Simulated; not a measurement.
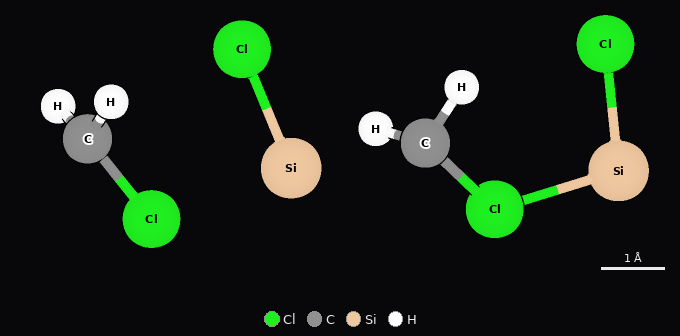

Two geometries of CH2Cl2Si, drawn at one scale. One is the start of a relaxation, the other its converged end. The picture is a ball-and-stick view, seen at a tilt.

These are results of RKS PBE0-D4/def2-TZVP, not measurements. Set-up: force threshold 0.005 eV/Å; at most 200 steps.

Which of the two is the end point?

The right one is the relaxed one. After 25 accepted moves (29 points after the start) the energy has fallen by 21.4 kJ/mol. The largest force component goes from 0.86 to 0.0049 eV/Å. The line search rejected the trial steps at points 11, 16, 21, 26 of the run, counted from 0. The atom that moves furthest after the best rigid fit is an H atom (0.58 Å). By element the largest moves are H 0.58 Å, Cl 0.41 Å, Si 0.27 Å, C 0.18 Å. Among the contacts that change: Cl–Si 2.645 → 2.185 Å, C–Cl 1.703 → 1.787 Å, Cl–Si 2.081 → 2.060 Å, C–H 1.100 → 1.093 Å. New bonds form, among them: Cl–Si (2.65 → 2.19 Å). Bond angles that change, for instance: Cl–C–H 113.9° → 103.6°, Cl–C–H 113.9° → 105.6°, H–C–H 119.0° → 111.2°. The run took 100 s on 2 threads of Intel Xeon Platinum 8259CL @ 2.50GHz, on a shared host.
